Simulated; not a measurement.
## Run report: CdSe, single-point calculation

CdSe (2 atoms in the cell), computed with DFT, PBE, plane waves, PAW, spin-polarised.

Figures and captions count atoms from 1; the log counts them from 0 in places.

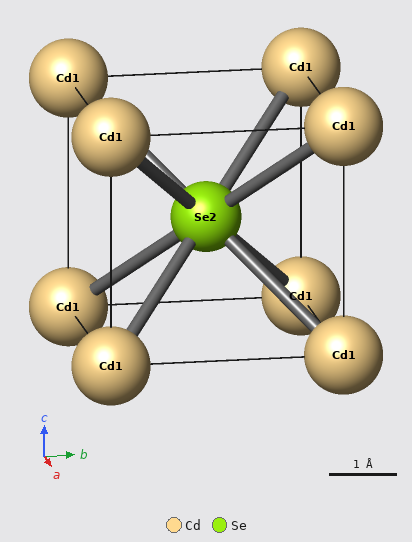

*The structure as given in the input (ball-and-stick view of the cell of the calculation, seen slightly off an axis; atoms are numbered from 1 in the order of the input).*

**The input**
```yaml
crystal:
  lattice:
    - [3.5524, 0.0, 0.0]
    - [0.0, 3.5524, 0.0]
    - [0.0, 0.0, 3.5524]
  atoms:
    - { symbol: Cd, position: [0.0, 0.0, 0.0], spin: 4.0 }
    - { symbol: Se, position: [0.5, 0.5, 0.5], spin: -2.0 }
basis:
  ecutwfc: 420
kpoints:
  mp_grid: { grid: [12, 12, 12] }
hamiltonian:
  xc: pbe
scf:
  occupations: { method: fermi_dirac, width: 0.15 }
  n_extra_bands: 1
output:
  forces: true
  eigenvalues: true
  stress: true
magnetization:
  spin_polarized: true
```

Hardware: 1 thread of an x86-64 CPU, shared host.

Launch command:
```bash
dft run input.yaml --threads 1 --pin off --max-ram 1228MiB --backend cpu --events-out ev --progress --plain --runs-dir out
```

**Log**
```
Warning: the band count 19 (scf.n_extra_bands) hosts the net moment |M| = 2.0000 μB (N_el = 36) but caps the reachable moment at 2·n_bands − N_el = 2.0000 μB, below the 26 bands that the automatic rule leaves for it — a moment growing past the seed, or the majority channel's smearing tail, pins there with fewer empty majority states than that count leaves; raise or omit scf.n_extra_bands unless the cap is intended
scf.n_extra_bands = 1 over 18 filled bands (N_el = 36.0): the run solves 19 bands
Engine: dft, x86_64-unknown-linux-gnu
Pseudopotentials: kind: paw
Pseudopotential: Cd, paw, valence charge 20, recommended cutoff 420 eV (normal), Cd.paw
Pseudopotential: Se, paw, valence charge 16, recommended cutoff 420 eV (normal), Se.paw
Functional definition: PBE
  parameter kappa = 0.804
  parameter beta = 0.06672455060314922
  exchange = pbe_x(kappa = kappa, mu = beta*pi^2/3)
  correlation = pbe_c(beta = beta)
Crystal: 2 atoms, lattice volume = 44.830 Å³
Basis set: ecut = 420 eV, 895 PW (Γ), exchange–correlation on 48×48×48 points (8 copies of the dense FFT grid, shifted against one another)
Bands: 19, of which v1, the nominal top of the filled ones, is band 18 counted from 1 (17 counted from 0)
Symmetry: 48 space group operations
Space group: Pm-3m (ITA 221), of the structure as read, at distance tolerance 3.6e-5 Å
Magnetic group: BNS 221.92 (UNI 1594), of the structure as read, at distance tolerance 3.6e-5 Å
k-points: 84 of 1728
Non-local potential: Cd, projectors of the file, l = 0: 3, l = 1: 2, l = 2: 2, l = 3: 1
Non-local potential: Se, projectors of the file, l = 0: 2, l = 1: 2, l = 2: 3, l = 3: 1
PAW form: soft (Blöchl's): semilocal exchange-correlation on the pseudo side does not see the compensation charge
PAW one-centre angular grid: Cd, 590 points (default); XC on 64 Gauss nodes
PAW one-centre angular grid: Se, 590 points (default); XC on 64 Gauss nodes
Initial density: superposition of atomic densities (chi_scale 0.1, normalization cell, long waves kept (reshape's long-wave potential 0.00 eV rms))
Starting moments: Σ|m| = 6 μB on 2 of 2 sites
Initial wavefunctions: pseudopotential atomic-orbital guess
Functional: x = pbe(κ = 0.804, μ = 0.2195149727645171), c = pbe(β = 0.06672455060314922)
SCF iter   1: F=—  HF=-13721.141678 eV  |F-HF|=—  |Δ(HF+E_count)|=         —  Δρ=2.44e-1 (↑1.90e-1 ↓2.44e-1)  dr2=2.14e0  dr2_m=1.92e1  M=-0.150 μB ∫|m|=0.592 μB  β_m=0.30  ethr=3.10e-3  ⟨swp⟩=3.0  Hψ=10840  notcnv=0
preconditioner: auto → Kerker (q_TF=auto, 2.630 Å⁻¹)  [metal: Δε(μ)=0.009 eV  Ē_g=9.252 eV  σ=0.150 eV  W_gap=0.02  n_scr=18 (ndim 8)  ℏωp=23.5 eV  f_vac=0.000  D(μ)=1.30/eV (n_scr^D=6)]
spin=Collinear: Kerker preconditioning applied to the charge; magnetization (m = ρ↑ − ρ↓) channel mixes plain (no charge-response kernel on spin).
SCF iter   2: F=—  HF=-13722.318582 eV  |F-HF|=—  |Δ(HF+E_count)|=    1.18e0  Δρ=1.71e-1 (↑1.37e-1 ↓1.71e-1)  dr2=9.09e-1  dr2_m=9.65e0  M=-0.145 μB ∫|m|=0.493 μB  β_m=0.30  ethr=3.10e-3  ⟨swp⟩=1.9  Hψ=5196  notcnv=0
SCF iter   3: F=—  HF=-13722.837242 eV  |F-HF|=—  |Δ(HF+E_count)|=   5.19e-1  Δρ=1.09e-1 (↑1.09e-1 ↓1.09e-1)  dr2=3.87e-2  dr2_m=4.86e0  M=-0.132 μB ∫|m|=0.389 μB  β_m=0.30  ethr=2.52e-3  ⟨swp⟩=2.2  Hψ=4753  notcnv=0
SCF iter   4: F=—  HF=-13723.216793 eV  |F-HF|=—  |Δ(HF+E_count)|=   3.80e-1  Δρ=7.95e-2 (↑7.52e-2 ↓7.95e-2)  dr2=1.05e-2  dr2_m=2.46e0  M=-0.125 μB ∫|m|=0.322 μB  β_m=0.30  ethr=1.07e-4  ⟨swp⟩=2.0  Hψ=7224  notcnv=0
SCF iter   5: F=—  HF=-13723.418728 eV  |F-HF|=—  |Δ(HF+E_count)|=   2.02e-1  Δρ=5.52e-2 (↑5.48e-2 ↓5.52e-2)  dr2=1.80e-3  dr2_m=1.24e0  M=-0.113 μB ∫|m|=0.264 μB  β_m=0.30  ethr=2.93e-5  ⟨swp⟩=2.0  Hψ=4667  notcnv=0
SCF iter   6: F=—  HF=-13723.524847 eV  |F-HF|=—  |Δ(HF+E_count)|=   1.06e-1  Δρ=3.95e-2 (↑3.90e-2 ↓3.95e-2)  dr2=3.78e-4  dr2_m=6.32e-1  M=-0.103 μB ∫|m|=0.221 μB  β_m=0.30  ethr=5.00e-6  ⟨swp⟩=2.0  Hψ=6356  notcnv=0
SCF iter   7: F=—  HF=-13723.578915 eV  |F-HF|=—  |Δ(HF+E_count)|=   5.41e-2  Δρ=2.80e-2 (↑2.79e-2 ↓2.80e-2)  dr2=4.87e-5  dr2_m=3.21e-1  M=-0.092 μB ∫|m|=0.184 μB  β_m=0.30  ethr=1.05e-6  ⟨swp⟩=2.0  Hψ=6840  notcnv=0
Mixer restart at iter 7: flushing history
spin-set hold released at iteration 7 (site moments contracting): the magnetisation degrees of freedom join the quasi-Newton model from the next iteration; the mixer history was flushed
SCF iter   8: F=—  HF=-13723.607564 eV  |F-HF|=—  |Δ(HF+E_count)|=   2.86e-2  Δρ=2.00e-2 (↑1.99e-2 ↓2.00e-2)  dr2=4.43e-5  dr2_m=1.64e-1  M=-0.081 μB ∫|m|=0.155 μB  β_m=0.65  ethr=1.35e-7  ⟨swp⟩=2.7  Hψ=6634  notcnv=0
SCF iter   9: F=—  HF=-13723.640622 eV  |F-HF|=—  |Δ(HF+E_count)|=   3.31e-2  Δρ=1.17e-3 (↑1.17e-3 ↓1.07e-3)  dr2=1.82e-5  dr2_m=5.16e-4  M=-0.038 μB ∫|m|=0.057 μB  β_m=0.82  ethr=1.23e-7  ⟨swp⟩=3.0  Hψ=7866  notcnv=0
SCF iter  10: F=—  HF=-13723.641349 eV  |F-HF|=—  |Δ(HF+E_count)|=   7.27e-4  Δρ=6.39e-4 (↑6.17e-4 ↓6.39e-4)  dr2=2.86e-6  dr2_m=1.61e-4  M=-0.022 μB ∫|m|=0.034 μB  β_m=0.91  ethr=5.06e-8  ⟨swp⟩=2.2  Hψ=6630  notcnv=0
SCF iter  11: F=—  HF=-13723.641720 eV  |F-HF|=—  |Δ(HF+E_count)|=   3.71e-4  Δρ=1.95e-4 (↑1.95e-4 ↓1.26e-4)  dr2=1.11e-5  dr2_m=9.67e-6  M=-0.006 μB ∫|m|=0.008 μB  β_m=0.79  ethr=7.94e-9  ⟨swp⟩=3.1  Hψ=8057  notcnv=0
SCF iter  12: F=—  HF=-13723.641723 eV  |F-HF|=—  |Δ(HF+E_count)|=   2.61e-6  Δρ=4.38e-5 (↑3.83e-5 ↓4.38e-5)  dr2=1.08e-7  dr2_m=6.78e-7  M=-0.001 μB ∫|m|=0.002 μB  β_m=0.89  ethr=7.94e-9  ⟨swp⟩=2.5  Hψ=5892  notcnv=0
SCF iter  13: F=—  HF=-13723.641724 eV  |F-HF|=—  |Δ(HF+E_count)|=   1.05e-6  Δρ=2.25e-6 (↑2.25e-6 ↓1.49e-6)  dr2=3.51e-9  dr2_m=8.16e-10  M=0.000 μB ∫|m|=0.000 μB  β_m=0.94  ethr=2.78e-10  ⟨swp⟩=4.6  Hψ=13621  notcnv=0
SCF iter  14: F=-13723.641724 eV  HF=-13723.641724 eV  |F-HF|=1.49e-10  |Δ(HF+E_count)|=   1.40e-9  Δρ=6.75e-7 (↑6.21e-7 ↓6.75e-7)  dr2=4.77e-10  dr2_m=6.78e-12  M=-0.000 μB ∫|m|=0.000 μB  ethr=9.75e-12  ⟨swp⟩=3.0  Hψ=8419  notcnv=0
SCF 1 converged in 14 iterations: F = -13723.641724 eV  dr2 = 4.77e-10
  greatest PAW one-centre occupation: 1.000 electrons in one spin orbital (limit 2), on the Cd atom at site 0 (counted from 0), in its partial waves of l = 0
```

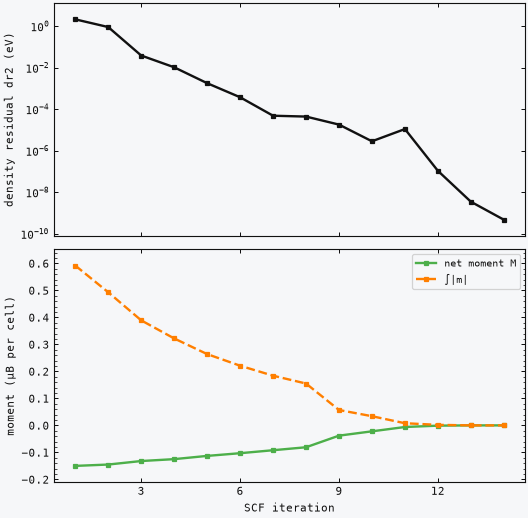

*Convergence of the self-consistent field: density residual dr2 and magnetic moment against the SCF iteration.*

The residual comes down, with one marked jump up, by a factor of about 4, at step 11. The net moment goes from −0.1 to 0.0 μB per cell, and ∫|m| falls to zero.

```
WARN: the starting moments were not kept: the SCF closed with an absolute magnetisation of 3.6e-6 μB, where they sum to 6 μB in size (2 sites). That is at most 0.1 of that sum. Measured as dr2_m measures the in/out step, that magnetisation stands 9.1e-13 eV from none, at or under the dr2_threshold of 1.0e-7 eV: it is no larger than a step whose dr2_m would equal this threshold. The system may hold no moment; this SCF shows only that its start led to no more than that. To try another start: raise the starting moments (crystal.atoms[].spin, magnetization.per_species, magnetization.initial_magnetization, or on a non-collinear deck that types none of these the spinor_matrix: blocks that start its atoms; where the total moment is fixed, keep their sum and leave initial_magnetization as it is; typed ones take the place of any that the run laid by itself, positive ones on a crystal's lanthanoids without a Hubbard term where scf.initial_density.shell_occupations: [] is typed) or, if the notice of its spin-set hold's release reads "site moments contracting" or "site moments show no strong build", lengthen the hold (scf.mixing.spin_hold: { on: { confirm: 4 } }). Each may lead to a state that holds a moment. A second SCF, from the converged charge density, with the starting moments and any scf.initial_density.shell_occupations laid on it anew, would have followed, and was not run: the deck does not ask for one (magnetization.retry_lost_moments is false, the default). To let it run, set magnetization.retry_lost_moments: true and run the deck again, where that key's refused combinations let it; where memory then withholds it, that run's warning says so.
SCF converged after 14 iterations
Magnetization: -0.0000 μB (18.0000 up, 18.0000 down)
Absolute magnetization: 0.0000 μB (∫|ρ↑−ρ↓|, with the PAW one-centre terms)
Spin contamination: not available (both channels occupy the highest level that they solve, and more of it may lie above: more bands (scf.n_extra_bands) resolve it)
Per-site moments (μB) at R_I (Å): [(-6.377984112385806e-7, 1.269043315816584), (-8.983200148453625e-7, 1.269043315816584)]
Free energy (F): -13723.641724 eV
Harris-Foulkes:  -13723.641724 eV  (|F-HF|=1.49e-10)
Internal energy: -13723.546643 eV  (E = F + TS)
E sigma→0 (E₀):  -13723.594183 eV
Entropy (-TS):   -0.095081 eV (-47.540 meV/atom)
Fermi energy:    11.480648 eV
--- Per-component energies (eV) ---
  E_band       = -771.608417
  E_kinetic    = 622.669568
  E_local      = -5202.084462  (includes V_loc(G=0)·N_el)
  E_nonlocal   = -561.356783
  E_hartree    = 2505.574510
  E_xc         = -280.230484
  E_vxc        = -318.847209  (∫ρ·V_xc dr)
  E_paw        = -5995.590700  (= ΣΔE_a)
  E_vpaw       = -323.138746  (= ΣTr[D̂ρ^β])
  E_aug_tail   = -0.000565  (compensation charges beyond the density's cutoff)
  E_ewald      = -4812.527727
  E_smearing   = -0.095081  (= −TS)
  E_closure    = -0.000000  (closes the sum)
  Σ components = -13723.641724   (vs F -13723.641724, Δ=0.00e0)
--- Forces (eV/Å), atoms counted from 1 ---
  atom   1  Cd    -0.00000000    -0.00000000    -0.00000000
  atom   2  Se     0.00000000    -0.00000000     0.00000000
  max |Σ_I F_I| component: 5.71e-30 eV/Å
--- Stress (GPa, compression-positive) ---
        0.369088       0.000000       0.000000
        0.000000       0.369088       0.000000
        0.000000       0.000000       0.369088
  P = ⅓ Tr σ = 0.3691 GPa (3.691 kbar)
--- Band table (eV; the first three rows and the last of 168) ---
  k-point 0 ↑: bands = ["-91.0237", "-52.0908", "-52.0908", "-52.0908", "-35.8539", "-35.8539", "-35.8533", "-35.8533", "-35.8533", "-2.0991", "2.7789", "2.7789", "3.1981", "3.1981", "3.1981", "9.9307", "10.3392", "10.3392", "10.3392"]
  k-point 1 ↑: bands = ["-91.0237", "-52.0910", "-52.0908", "-52.0908", "-35.8539", "-35.8538", "-35.8533", "-35.8533", "-35.8533", "-2.0516", "2.7819", "2.7959", "3.1837", "3.1837", "3.1993", "9.0664", "10.4075", "10.4075", "11.0724"]
  k-point 2 ↑: bands = ["-91.0237", "-52.0916", "-52.0908", "-52.0908", "-35.8539", "-35.8536", "-35.8534", "-35.8534", "-35.8533", "-1.9159", "2.7903", "2.8399", "3.1448", "3.1448", "3.2024", "8.0026", "10.6015", "10.6015", "11.8186"]
  k-point 83 ↓: bands = ["-91.0234", "-52.0934", "-52.0934", "-52.0934", "-35.8539", "-35.8539", "-35.8539", "-35.8517", "-35.8517", "-0.0245", "2.6646", "2.6646", "2.6646", "3.3637", "3.3637", "9.3285", "9.3285", "9.3285", "12.9844"]
```

**Summary**

- outcome: converged
- space group (tolerance 0.01 Å): Pm-3m (221)
- electrons treated: 36
- free energy: −13723.6417 eV
- Fermi energy: 11.481 eV
- gap on the k-point mesh: none (metallic)
- net moment of the cell: 0.00 μB
- integrated absolute moment: 0.00 μB
- pressure: 0.37 GPa
- largest force (length of the vector): under 0.001 eV/Å
- wall time: 18 s
- peak memory: 0.45 GiB

Settings chosen away from the usual ones: scf.n_extra_bands set to 1; magnetization set to {"spin_polarized": true}. Notes on the run: some starting moments were not kept.
